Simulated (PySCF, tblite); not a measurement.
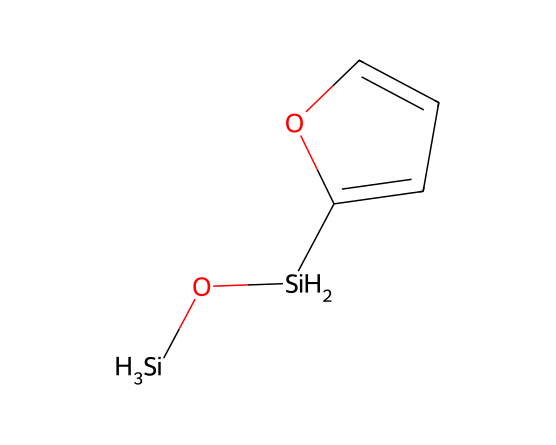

A structural formula.

Write the SMILES.

[SiH3]O[SiH2]c1ccco1

Give the formula, hydrogens included.

C4H8O2Si2.

The parts below concern this one geometry. Atoms keep their numbers from picture to picture. The computed structure is the end point of a GFN2-xTB optimisation. A GFN2-xTB frequency run at this geometry shows a minimum.

**Geometry**

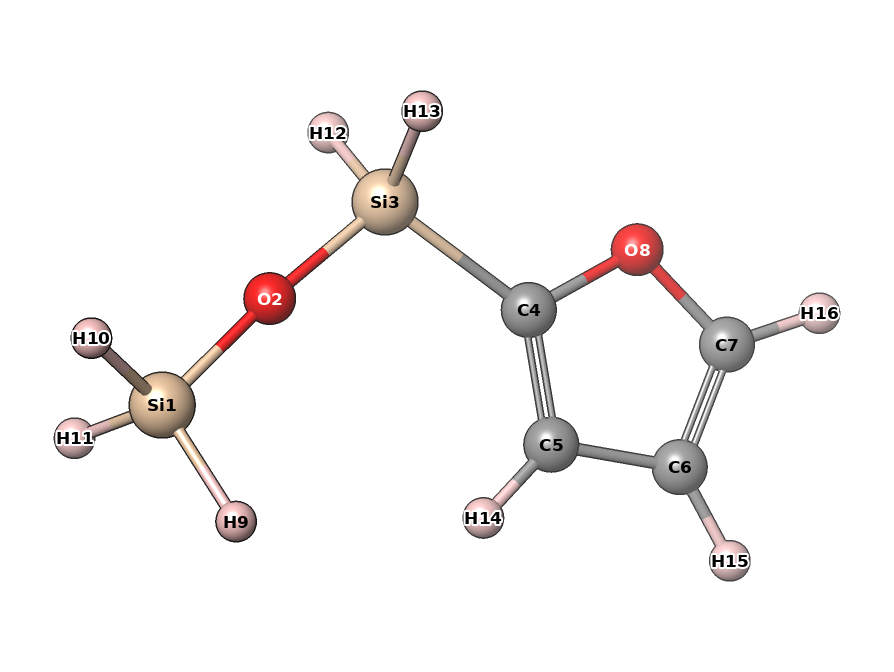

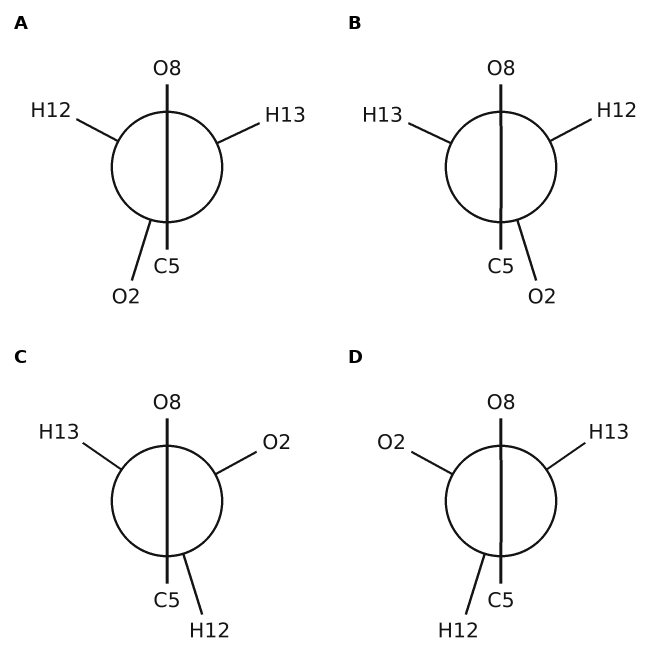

Depth is shown by fading: the farther an atom, the more it takes the colour of the background. Bonds that would overlap in a projection are set slightly apart. A GFN2-xTB frequency run at this geometry shows a minimum.

Which Newman projection shows the view along C4–Si3, with C4 in front?

B. The torsion angle O8–C4–Si3–O2 is 179°, antiperiplanar (anti).

**Electronic properties**

A GFN2-xTB frequency run at this geometry shows a minimum. Level of theory: PBE0/pcSseg-1, gas phase (PySCF 2.14.0).

What does the calculation give?

- dipole moment: 1.05 D
- HOMO energy (Kohn–Sham orbital): −6.73 eV
- LUMO energy (Kohn–Sham orbital): −0.13 eV
- HOMO–LUMO gap: 6.60 eV

**Charges**

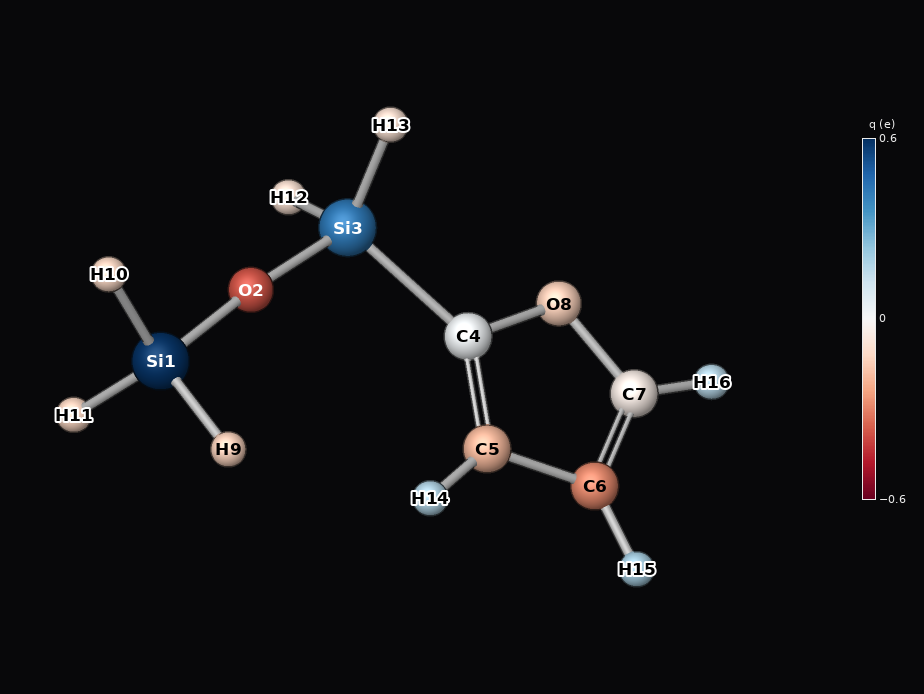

Atoms are coloured by their ESP-fitted charges. A GFN2-xTB frequency run at this geometry shows a minimum. Method: PBE0/pcSseg-1, gas phase (PySCF 2.14.0).

Which atom carries the highest charge (most positive or least negative)?

Si1 (0.59 e).

And the lowest?

O2 (−0.38 e).

List the ESP-fitted charges.

```csv
atom,value (e)
Si1,0.59
O2,−0.38
Si3,0.43
C4,0.02
C5,−0.19
C6,−0.28
C7,−0.04
O8,−0.14
H9,−0.13
H10,−0.12
H11,−0.13
H12,−0.08
H13,−0.09
H14,0.17
H15,0.19
H16,0.17
```

**Ring current**

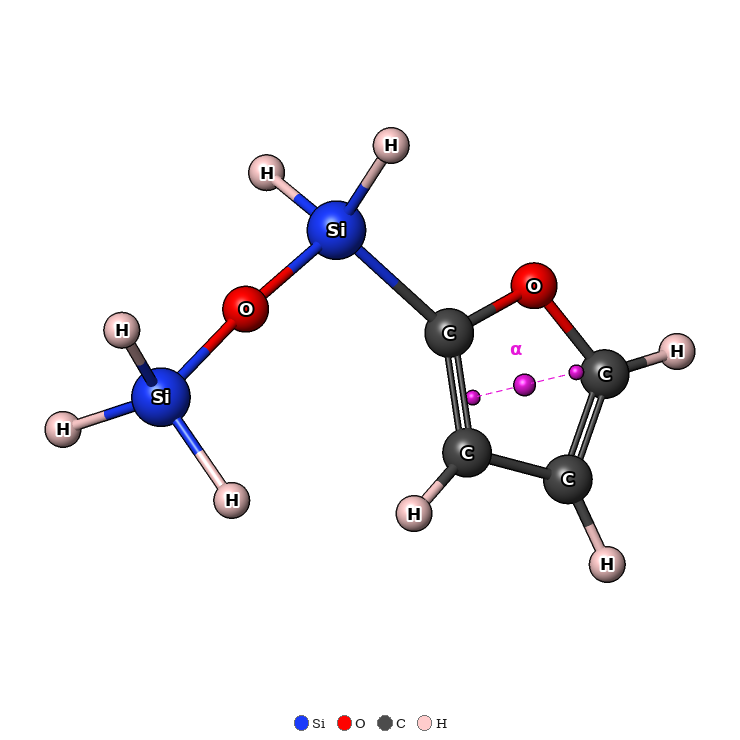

The small points mark where nucleus-independent chemical shifts (NICS) were computed: at the centre of each lettered ring and 1 Å above and below it. A GFN2-xTB frequency run at this geometry shows a minimum. Method: GIAO PBE0/pcSseg-1 NMR shielding, non-relativistic, gas phase (PySCF 2.14.0).

Give NICS(0), NICS(1) and the out-of-plane component NICS(1)zz for each ring (means of the two sides).

| ring | members | NICS(0) | NICS(1) | NICS(1)zz |
| --- | --- | --- | --- | --- |
| α | C4O | −12.0 | −10.9 | −28.2 |

Values in ppm.

What do the values say about the ring currents?

Ring α: diatropic, as in an aromatic ring. NICS is one index among several.

The geometry is semi-empirical. Around Si such bond lengths and angles can be off by a tenth of an ångström or more and by several degrees, and values that hang on the shape move with them.

Wall-clock with 16 atoms in the input: PBE0/pcSseg-1 NMR shielding in PySCF, 53 s, on one thread of Arm Neoverse N1. Time covers all that its run computed. The hosts were shared, so the times are rough.
